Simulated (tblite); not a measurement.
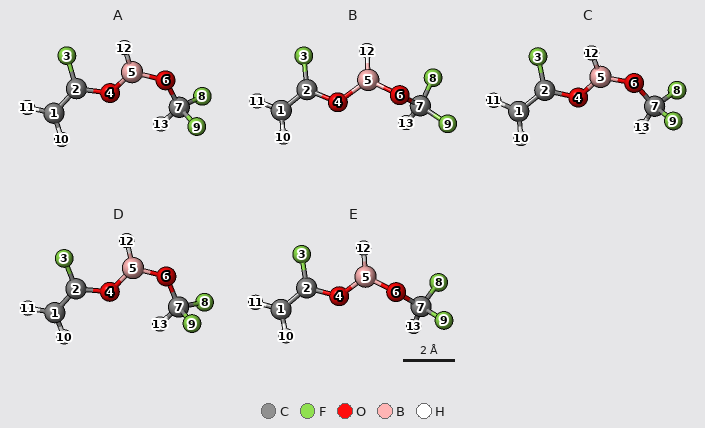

5 geometries from one relaxation of C3H4BF3O2, in shuffled order. A ball-and-stick model, seen face on.

Theory: tblite 0.8.0, GFN2-xTB geometry optimisation, gas phase. 

Order the frames from highest to lowest energy.

B, E, C, A, D. They are steps 0, 25, 38, 79, 100, at +31.2 kcal/mol, +9.38 kcal/mol, +3.13 kcal/mol, +0.45 kcal/mol relative to the last. The largest move after the best rigid fit is that of F8, 1.06 Å. By element the largest moves are F 1.06 Å, O 1.03 Å, H 0.92 Å, B 0.46 Å, C 0.37 Å. Near-neighbour distances that change, for instance: O4–B5 1.501 → 1.357 Å, B5–O6 1.471 → 1.355 Å, O6–C7 1.416 → 1.351 Å, C2–O4 1.399 → 1.336 Å. Among the angles between lasting bonds that change: B5–O6–C7 109.2° → 124.9°, F3–C2–O4 120.1° → 114.4°, C1–C2–O4 119.4° → 125.0°. Among other motions, groups turn about B5–O6 by about 90°, O6–C7 by about 65°. After 100 geometry steps the energy has fallen by 31.2 kcal/mol.

Run time: the GFN2-xTB geometry optimisation behind this (13 atoms in its input) needed 0.3 s of wall time on one thread of AMD EPYC 9R45, with a peak memory of 0.18 GiB. The host was shared with other jobs.
